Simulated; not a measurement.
## Electronic structure of C$_{3}$HF$_{5}$ (SMILES FC(F)=CC(F)(F)F) in real space

Input

```
crystal:
  periodic: [false, false, false]
  atoms:
    - {symbol: F, position_ang: [0.334175, -2.056543, -0.318700]}
    - {symbol: C, position_ang: [0.600981, -1.120051, 0.543625]}
    - {symbol: F, position_ang: [1.296181, -1.607262, 1.538394]}
    - {symbol: C, position_ang: [0.247084, 0.150059, 0.474492]}
    - {symbol: C, position_ang: [-0.539633, 0.773612, -0.619695]}
    - {symbol: F, position_ang: [-1.675658, 1.306055, -0.143267]}
    - {symbol: F, position_ang: [-0.871741, -0.075778, -1.590608]}
    - {symbol: F, position_ang: [0.147005, 1.780556, -1.181256]}
    - {symbol: H, position_ang: [0.550106, 0.803050, 1.279915]}
basis:
  gaussian: {orbitals: def2-TZVPP}
hamiltonian: {xc: pbe0, dispersion: d4}
output: {orbitals: {seedname: orbitals}}
```

Launched as:

```sh
dft run in.yaml --threads 4 --pin off --events-out ev --progress --plain --max-ram 11315MiB
```

Geometry: PBE0-D4/def2-TZVP.

Level of theory: RKS PBE0-D4/def2-TZVPP.

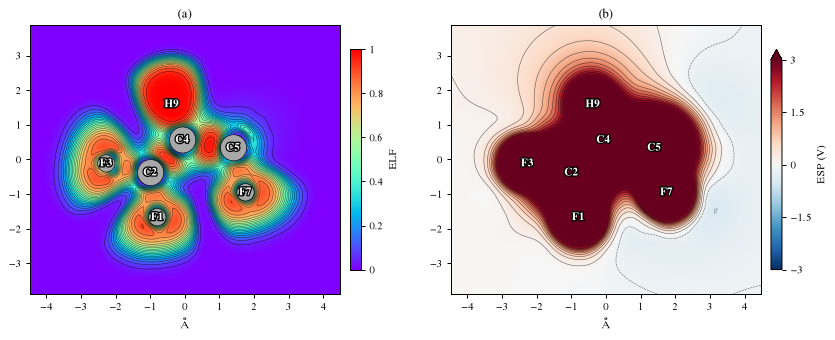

Figure 1. (a) ELF; (b) molecular electrostatic potential on the plane of atoms F1, C2 and C4. Grey discs cover the atomic cores in the ELF map.

What does the map show?

Answer. The plane passes through F, C and H nuclei.
C–F (1.30 Å): the ELF peaks at about 0.85 between the atoms: a polar covalent bond.
C–C (1.32 Å): the ELF peaks at about 0.95 between the atoms: a multiple bond.
C–H (1.08 Å): the ELF climbs to about 1 towards the hydrogen, as it does in any bond to H: an ordinary covalent bond to hydrogen.
C–F (1.33 Å): the ELF peaks at about 0.85 between the atoms; a shared but strongly polarised pair.
C–C (1.48 Å): the ELF peaks at about 1 between the atoms; a shared electron pair.
The ELF also peaks beside F1, F7 and F3, away from the bonds: lone-pair regions.
In this plane, outside the dense part of the molecule, the potential is most negative (−0.4 V) near F7.

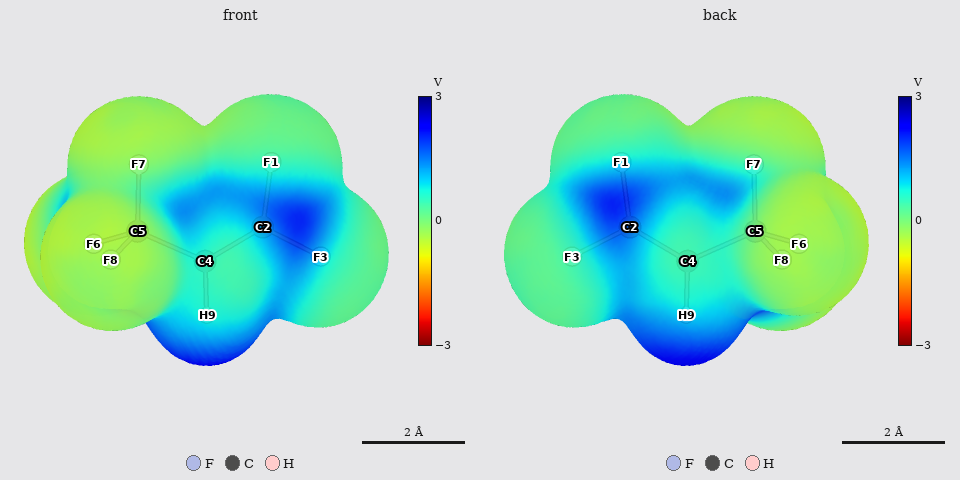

Figure 2. The electrostatic potential painted on the density surface at 0.004 e/bohr³, seen from the front and from behind; the colour scale runs from red (negative) to blue (positive).

Describe the electrostatic potential map.

Answer. The most negative region (about −0.5 V) lies over F6, F7 and F8, the most positive (about +2.3 V) over H9.

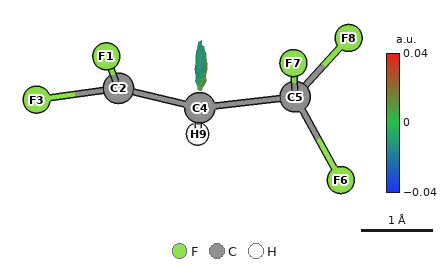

Figure 3. Non-covalent interaction (NCI) plot: the surface where the reduced density gradient is 0.5, for densities under 0.05 a.u., coloured by sign(λ₂)ρ; seen at an oblique angle.

What holds or crowds the atoms apart from the covalent bonds?

Answer. Between F7 and C5 on one side and F1 and C2 on the other: a weak contact, attractive (blue-green) on one side and crowded (olive to red) on the other.

The PBE0-D4/def2-TZVPP single point behind this (9 atoms in its input) took 3.4 s (wall time) on 4 threads of Arm Neoverse V1. The host was shared, so the time is rough. The program was a development build.
